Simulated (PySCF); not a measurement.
# Geometry relaxation, with input and output: BSi₃H₇O₄

System: BSi₃H₇O₄, SMILES B[Si]1(O)O[SiH2]O[SiH2]O1.
Method: PBE0-D3(BJ)/def2-SVP geometry optimisation, gas phase (PySCF 2.14.0).

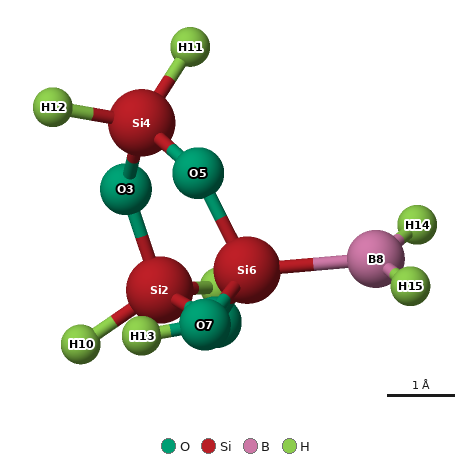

*The structure as given in the input (ball-and-stick view, seen at a tilt; atoms are numbered from 1 in the order of the input).*

## Input
```
{"job": {"xc": "PBE0", "basis": "def2-SVP", "d3": "d3bj", "grid": 2, "kind": "geom", "shake": 0.01}, "charge": 0, "multiplicity": 1}
O     -0.383225    -0.234985    -1.261127
Si    -1.891532     0.286398    -0.856950
O     -1.974417     0.500695     0.746720
Si    -0.788451     0.265308     1.892584
O      0.546926    -0.235602     1.183508
Si     0.968746    -0.435859    -0.388533
O      1.395503    -2.005745    -0.563892
B      2.421706     0.765406    -0.908823
H     -2.100503     1.602762    -1.439493
H     -2.808040    -0.793616    -1.168007
H     -0.573549     1.554171     2.518086
H     -1.282997    -0.833296     2.738382
H      0.752790    -2.701375    -0.355574
H      2.271310     1.923655    -0.894843
H      3.434809     0.316710    -1.227366
```

The first line tells a small driver script what to run in PySCF; the rest is the geometry in Å.

Hardware: 1 CPU thread, shared host.

Launch command:
```bash
OMP_NUM_THREADS=1 python <driver script> task.json out
```

## The program's output
```
step   0  E = -1197.45410142  max force = 0.041635
step   1  E = -1197.47003570  max force = 0.006207
step   2  E = -1197.47038297  max force = 0.001941
step   3  E = -1197.47047148  max force = 0.001065
step   4  E = -1197.47050210  max force = 0.001062
step   5  E = -1197.47052630  max force = 0.000640
step   6  E = -1197.47053843  max force = 0.000533
step   7  E = -1197.47055762  max force = 0.000796
step   8  E = -1197.47058151  max force = 0.001219
step   9  E = -1197.47059995  max force = 0.001149
step  10  E = -1197.47061219  max force = 0.000583
step  11  E = -1197.47061764  max force = 0.000211
optimisation converged
```

## Trajectory as extended XYZ (Å, eV, eV/Å), 12 frames, from step=0 to step=11
```
15
Properties=species:S:1:pos:R:3:forces:R:3 step=0 energy=-32584.38579
O    -0.3832   -0.2350   -1.2611   -0.7189   0.3911  -0.8729
Si   -1.8915    0.2864   -0.8569   -0.0650   0.0166  -0.5269
O    -1.9744    0.5007    0.7467    0.1927   0.1612   1.2239
Si   -0.7884    0.2653    1.8926   -2.1410   0.1526   0.7247
O     0.5469   -0.2356    1.1835    1.6146  -0.1885  -0.0522
Si    0.9688   -0.4359   -0.3885    0.7934  -1.1323  -0.1117
O     1.3955   -2.0057   -0.5639    0.3061  -0.8653  -0.0606
B     2.4217    0.7654   -0.9088   -0.6781  -0.1624   0.2214
H    -2.1005    1.6028   -1.4395   -0.3182   0.4117  -0.5890
H    -2.8080   -0.7936   -1.1680   -0.6197  -0.3322  -0.5101
H    -0.5736    1.5542    2.5181    0.1315   0.5550   0.5903
H    -1.2830   -0.8333    2.7384   -0.0329  -0.0307   0.4869
H     0.7528   -2.7014   -0.3556    0.2725   0.4251  -0.0997
H     2.2713    1.9237   -0.8948   -0.0782   1.0083  -0.0004
H     3.4348    0.3167   -1.2274    1.3411  -0.4102  -0.4237
15
Properties=species:S:1:pos:R:3:forces:R:3 step=1 energy=-32584.81939
O    -0.4126   -0.2412   -1.2710   -0.0634   0.0866  -0.0547
Si   -1.9385    0.3018   -0.8833    0.3192  -0.0498   0.2574
O    -1.9798    0.5126    0.7694    0.0124  -0.0124  -0.0094
Si   -0.8316    0.2769    1.9559   -0.2096  -0.0616  -0.2406
O     0.5453   -0.2509    1.2023    0.2098   0.0110  -0.0316
Si    0.9864   -0.4935   -0.3935   -0.2606  -0.1674   0.1260
O     1.4867   -2.0502   -0.5986    0.1668   0.0962  -0.0595
B     2.4543    0.7460   -0.9227   -0.0745   0.0181   0.0098
H    -2.1858    1.6068   -1.5413   -0.0616   0.0280  -0.0667
H    -2.9239   -0.7342   -1.2723   -0.0952  -0.0056  -0.0501
H    -0.5794    1.5655    2.6403    0.0267   0.0583   0.0845
H    -1.3078   -0.7753    2.8915    0.0020   0.0350   0.0431
H     0.8632   -2.7508   -0.3992   -0.1207  -0.1188   0.0361
H     2.2876    1.9378   -0.9009   -0.0166   0.0900   0.0032
H     3.5248    0.3233   -1.2617    0.1653  -0.0078  -0.0474
15
Properties=species:S:1:pos:R:3:forces:R:3 step=2 energy=-32584.82884
O    -0.4124   -0.2515   -1.2718   -0.0346   0.0255  -0.0231
Si   -1.9298    0.3038   -0.8800    0.0931  -0.0098   0.0474
O    -1.9739    0.5215    0.7690    0.0113  -0.0144  -0.0002
Si   -0.8277    0.2772    1.9512   -0.0792   0.0265  -0.0460
O     0.5502   -0.2629    1.2036    0.0998  -0.0154  -0.0200
Si    0.9834   -0.5123   -0.3923   -0.0326  -0.0574   0.0415
O     1.4939   -2.0658   -0.6037   -0.0037   0.0032  -0.0033
B     2.4431    0.7492   -0.9211   -0.0515  -0.0246   0.0139
H    -2.1759    1.6062   -1.5515   -0.0207  -0.0081  -0.0145
H    -2.9357   -0.7178   -1.2712   -0.0203   0.0151  -0.0087
H    -0.5594    1.5653    2.6414    0.0066  -0.0067   0.0161
H    -1.3123   -0.7603    2.8991   -0.0003   0.0098   0.0112
H     0.8712   -2.7720   -0.4053   -0.0042  -0.0001  -0.0005
H     2.2449    1.9394   -0.8878    0.0089   0.0213  -0.0068
H     3.5295    0.3546   -1.2645    0.0273   0.0350  -0.0069
15
Properties=species:S:1:pos:R:3:forces:R:3 step=3 energy=-32584.83125
O    -0.4117   -0.2623   -1.2724   -0.0105  -0.0181  -0.0065
Si   -1.9221    0.3050   -0.8791   -0.0204   0.0112  -0.0363
O    -1.9646    0.5285    0.7679    0.0123  -0.0052   0.0084
Si   -0.8207    0.2774    1.9487   -0.0083   0.0301   0.0295
O     0.5567   -0.2752    1.2048    0.0182  -0.0262  -0.0006
Si    0.9826   -0.5281   -0.3916    0.0547   0.0127  -0.0047
O     1.4976   -2.0794   -0.6079   -0.0394   0.0003   0.0105
B     2.4269    0.7543   -0.9184   -0.0218  -0.0254   0.0068
H    -2.1653    1.6037   -1.5601    0.0022  -0.0040   0.0061
H    -2.9432   -0.7041   -1.2672    0.0057   0.0031   0.0051
H    -0.5385    1.5621    2.6417   -0.0003  -0.0090  -0.0084
H    -1.3144   -0.7500    2.9028    0.0002  -0.0049  -0.0037
H     0.8762   -2.7875   -0.4104    0.0135   0.0121  -0.0059
H     2.2057    1.9417   -0.8786    0.0043  -0.0066  -0.0051
H     3.5239    0.3886   -1.2651   -0.0107   0.0299   0.0047
15
Properties=species:S:1:pos:R:3:forces:R:3 step=4 energy=-32584.83208
O    -0.4114   -0.2708   -1.2728   -0.0011  -0.0304   0.0002
Si   -1.9179    0.3051   -0.8792   -0.0408   0.0161  -0.0361
O    -1.9560    0.5323    0.7675    0.0092   0.0019   0.0069
Si   -0.8138    0.2768    1.9485    0.0123   0.0163   0.0301
O     0.5617   -0.2845    1.2054   -0.0145  -0.0232   0.0090
Si    0.9833   -0.5369   -0.3919    0.0546   0.0265  -0.0177
O     1.4987   -2.0871   -0.6110   -0.0295  -0.0035   0.0089
B     2.4148    0.7589   -0.9172   -0.0099  -0.0130   0.0035
H    -2.1568    1.6025   -1.5641    0.0071  -0.0002   0.0101
H    -2.9468   -0.6976   -1.2626    0.0106  -0.0027   0.0056
H    -0.5231    1.5595    2.6411   -0.0025  -0.0033  -0.0104
H    -1.3139   -0.7463    2.9040    0.0024  -0.0063  -0.0057
H     0.8780   -2.7959   -0.4139    0.0115   0.0095  -0.0053
H     2.1736    1.9424   -0.8729    0.0040  -0.0049  -0.0047
H     3.5186    0.4164   -1.2658   -0.0136   0.0170   0.0057
15
Properties=species:S:1:pos:R:3:forces:R:3 step=5 energy=-32584.83274
O    -0.4124   -0.2828   -1.2727    0.0015  -0.0329   0.0053
Si   -1.9144    0.3041   -0.8783   -0.0248   0.0135  -0.0098
O    -1.9453    0.5359    0.7683   -0.0003   0.0077   0.0000
Si   -0.8046    0.2747    1.9493    0.0228  -0.0011   0.0080
O     0.5671   -0.2969    1.2056   -0.0305  -0.0168   0.0127
Si    0.9846   -0.5459   -0.3935    0.0188   0.0290  -0.0169
O     1.5011   -2.0945   -0.6159   -0.0008  -0.0002   0.0012
B     2.3986    0.7672   -0.9167    0.0038   0.0052  -0.0014
H    -2.1464    1.6013   -1.5657    0.0051   0.0026   0.0078
H    -2.9510   -0.6929   -1.2549    0.0075  -0.0050   0.0014
H    -0.5042    1.5559    2.6395   -0.0033   0.0024  -0.0048
H    -1.3111   -0.7450    2.9051    0.0039  -0.0035  -0.0021
H     0.8821   -2.8046   -0.4197    0.0025   0.0034  -0.0025
H     2.1353    1.9459   -0.8688   -0.0028  -0.0018  -0.0017
H     3.5095    0.4521   -1.2665   -0.0034  -0.0025   0.0029
15
Properties=species:S:1:pos:R:3:forces:R:3 step=6 energy=-32584.83307
O    -0.4149   -0.2919   -1.2721   -0.0013  -0.0274   0.0075
Si   -1.9138    0.3024   -0.8761   -0.0018   0.0085   0.0103
O    -1.9392    0.5374    0.7704   -0.0058   0.0074  -0.0046
Si   -0.7984    0.2720    1.9505    0.0182  -0.0066  -0.0078
O     0.5697   -0.3058    1.2050   -0.0245  -0.0127   0.0084
Si    0.9851   -0.5498   -0.3956   -0.0075   0.0229  -0.0097
O     1.5057   -2.0962   -0.6211    0.0177   0.0020  -0.0045
B     2.3877    0.7747   -0.9176    0.0073   0.0141  -0.0027
H    -2.1409    1.6001   -1.5640    0.0006   0.0026   0.0032
H    -2.9542   -0.6919   -1.2480    0.0019  -0.0034  -0.0022
H    -0.4924    1.5530    2.6385   -0.0024   0.0036   0.0007
H    -1.3073   -0.7461    2.9066    0.0035  -0.0003   0.0015
H     0.8890   -2.8083   -0.4260   -0.0042  -0.0021  -0.0004
H     2.1103    1.9501   -0.8683   -0.0039   0.0017  -0.0009
H     3.5025    0.4751   -1.2670    0.0021  -0.0104   0.0013
15
Properties=species:S:1:pos:R:3:forces:R:3 step=7 energy=-32584.83359
O    -0.4219   -0.3106   -1.2702   -0.0086  -0.0157   0.0106
Si   -1.9148    0.2976   -0.8697    0.0333  -0.0006   0.0301
O    -1.9296    0.5391    0.7763   -0.0118   0.0034  -0.0084
Si   -0.7871    0.2658    1.9532    0.0051  -0.0083  -0.0234
O     0.5734   -0.3227    1.2029   -0.0058  -0.0077  -0.0013
Si    0.9853   -0.5550   -0.4007   -0.0409   0.0123   0.0027
O     1.5195   -2.0951   -0.6336    0.0369   0.0063  -0.0106
B     2.3664    0.7915   -0.9204    0.0112   0.0227  -0.0043
H    -2.1335    1.5959   -1.5585   -0.0066   0.0011  -0.0040
H    -2.9621   -0.6921   -1.2332   -0.0067   0.0007  -0.0062
H    -0.4713    1.5462    2.6375   -0.0003   0.0030   0.0076
H    -1.2986   -0.7496    2.9107    0.0019   0.0039   0.0058
H     0.9090   -2.8132   -0.4414   -0.0104  -0.0071   0.0014
H     2.0669    1.9614   -0.8703   -0.0064   0.0040   0.0006
H     3.4875    0.5154   -1.2676    0.0093  -0.0180  -0.0006
15
Properties=species:S:1:pos:R:3:forces:R:3 step=8 energy=-32584.83424
O    -0.4353   -0.3424   -1.2657   -0.0163   0.0001   0.0109
Si   -1.9180    0.2874   -0.8572    0.0616  -0.0099   0.0427
O    -1.9161    0.5403    0.7873   -0.0130  -0.0047  -0.0089
Si   -0.7695    0.2545    1.9578   -0.0169  -0.0043  -0.0337
O     0.5786   -0.3497    1.1989    0.0212  -0.0019  -0.0126
Si    0.9845   -0.5607   -0.4097   -0.0627  -0.0023   0.0174
O     1.5477   -2.0876   -0.6569    0.0464   0.0095  -0.0140
B     2.3308    0.8212   -0.9254    0.0121   0.0269  -0.0051
H    -2.1251    1.5859   -1.5494   -0.0130  -0.0012  -0.0110
H    -2.9770   -0.6940   -1.2074   -0.0145   0.0055  -0.0088
H    -0.4379    1.5336    2.6372    0.0027   0.0009   0.0127
H    -1.2837   -0.7557    2.9191   -0.0005   0.0073   0.0085
H     0.9502   -2.8179   -0.4706   -0.0133  -0.0112   0.0021
H     1.9987    1.9822   -0.8752   -0.0067   0.0059   0.0012
H     3.4608    0.5777   -1.2677    0.0129  -0.0206  -0.0014
15
Properties=species:S:1:pos:R:3:forces:R:3 step=9 energy=-32584.83474
O    -0.4504   -0.3762   -1.2594   -0.0177   0.0124   0.0059
Si   -1.9225    0.2740   -0.8430    0.0591  -0.0131   0.0332
O    -1.9046    0.5388    0.7994   -0.0074  -0.0118  -0.0038
Si   -0.7527    0.2420    1.9625   -0.0320   0.0032  -0.0274
O     0.5836   -0.3758    1.1946    0.0385   0.0032  -0.0162
Si    0.9827   -0.5635   -0.4189   -0.0527  -0.0126   0.0228
O     1.5825   -2.0733   -0.6830    0.0326   0.0084  -0.0103
B     2.2938    0.8540   -0.9305    0.0087   0.0210  -0.0040
H    -2.1209    1.5709   -1.5409   -0.0128  -0.0031  -0.0119
H    -2.9939   -0.6985   -1.1801   -0.0146   0.0071  -0.0070
H    -0.4060    1.5192    2.6382    0.0042  -0.0013   0.0111
H    -1.2679   -0.7626    2.9289   -0.0023   0.0067   0.0068
H     1.0010   -2.8186   -0.5046   -0.0085  -0.0091   0.0007
H     1.9330    2.0068   -0.8820   -0.0055   0.0043   0.0009
H     3.4314    0.6374   -1.2662    0.0105  -0.0151  -0.0006
15
Properties=species:S:1:pos:R:3:forces:R:3 step=10 energy=-32584.83508
O    -0.4554   -0.3854   -1.2567   -0.0110   0.0100   0.0027
Si   -1.9256    0.2669   -0.8381    0.0266  -0.0073   0.0080
O    -1.9053    0.5345    0.8035    0.0003  -0.0116   0.0019
Si   -0.7508    0.2376    1.9638   -0.0244   0.0062  -0.0081
O     0.5847   -0.3799    1.1936    0.0300   0.0050  -0.0117
Si    0.9817   -0.5605   -0.4209   -0.0205  -0.0093   0.0141
O     1.5977   -2.0630   -0.6910    0.0089   0.0038  -0.0029
B     2.2852    0.8657   -0.9323    0.0029   0.0078  -0.0012
H    -2.1258    1.5622   -1.5390   -0.0060  -0.0027  -0.0061
H    -3.0000   -0.7034   -1.1729   -0.0069   0.0037  -0.0025
H    -0.4025    1.5143    2.6402    0.0027  -0.0018   0.0042
H    -1.2639   -0.7659    2.9325   -0.0020   0.0025   0.0023
H     1.0229   -2.8148   -0.5165   -0.0013  -0.0032  -0.0013
H     1.9219    2.0178   -0.8869   -0.0026   0.0013  -0.0006
H     3.4242    0.6484   -1.2643    0.0034  -0.0046   0.0013
15
Properties=species:S:1:pos:R:3:forces:R:3 step=11 energy=-32584.83522
O    -0.4547   -0.3830   -1.2562   -0.0024   0.0018   0.0020
Si   -1.9272    0.2631   -0.8384   -0.0033  -0.0002  -0.0103
O    -1.9103    0.5288    0.8033    0.0036  -0.0072   0.0046
Si   -0.7548    0.2372    1.9636   -0.0076   0.0037   0.0059
O     0.5849   -0.3738    1.1945    0.0109   0.0060  -0.0037
Si    0.9821   -0.5559   -0.4195    0.0041  -0.0026   0.0017
O     1.6016   -2.0573   -0.6895   -0.0065  -0.0003   0.0029
B     2.2891    0.8675   -0.9324   -0.0009  -0.0019   0.0005
H    -2.1329    1.5574   -1.5401    0.0005  -0.0014   0.0002
H    -2.9998   -0.7087   -1.1758    0.0008  -0.0005   0.0011
H    -0.4115    1.5144    2.6419    0.0003  -0.0011  -0.0016
H    -1.2647   -0.7677    2.9326   -0.0006  -0.0009  -0.0013
H     1.0283   -2.8106   -0.5166    0.0033   0.0018  -0.0025
H     1.9314    2.0215   -0.8902   -0.0007  -0.0004  -0.0019
H     3.4274    0.6417   -1.2622   -0.0014   0.0032   0.0026
```

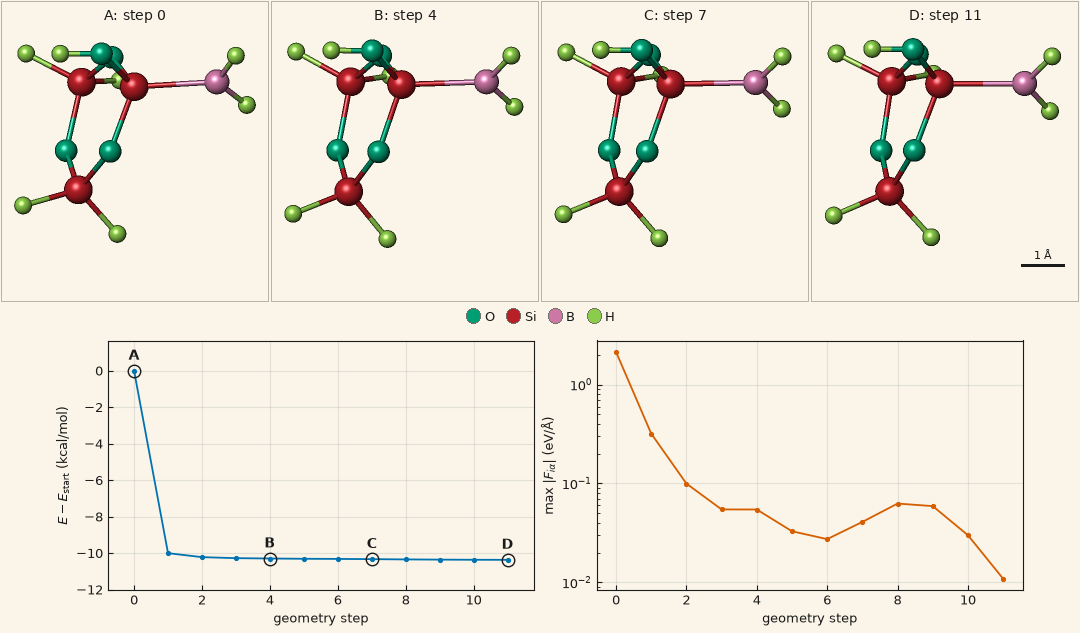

*Frames of the relaxation (ball-and-stick view, seen at a tilt) above the curves, on which the letters mark them (steps are counted from 0).*

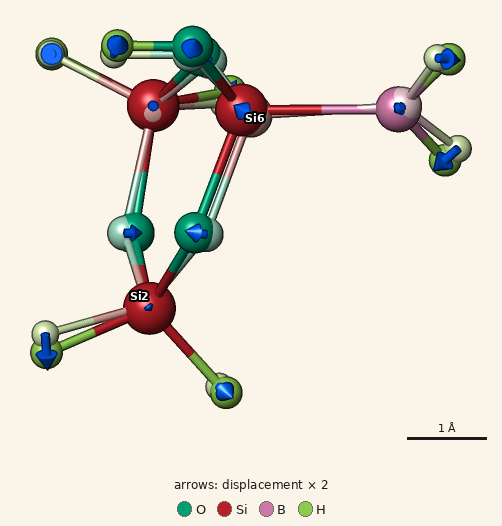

*Start (faint) and end (solid) with the displacements as blue arrows, magnified 2 times (ball-and-stick view, seen at a tilt). The two geometries are laid on each other by the best rigid fit.*

After 11 geometry steps the energy has fallen by 10.4 kcal/mol. The largest force component goes from 2.1 to 0.011 eV/Å. The largest moves after the best rigid fit, 0.27 Å, are those of H10 and H13. Largest moves by element: H 0.27 Å, O 0.20 Å, Si 0.16 Å, B 0.08 Å. Among the contacts that change: Si4–O5 1.593 → 1.661 Å, B8–H15 1.153 → 1.206 Å, O1–Si6 1.622 → 1.672 Å, Si6–B8 1.956 → 1.999 Å. Among the angles that change: H9–Si2–H10 119.8° → 111.2°, H11–Si4–H12 117.8° → 111.3°, Si6–B8–H15 119.2° → 123.6°. (Atoms are counted from 1 in the order of the input.)

## Summary

```json
{"quantity": "outcome", "value": "converged"}
{"quantity": "total energy", "value": "−1197.470618 hartree"}
{"quantity": "dipole moment", "value": "0.75 D"}
{"quantity": "point group", "value": "C1"}
{"quantity": "wall time", "value": "3.5 min"}
{"quantity": "peak memory", "value": "0.81 GiB"}
```

Hardware: one thread of Arm Neoverse V2. The machine was shared with other jobs.
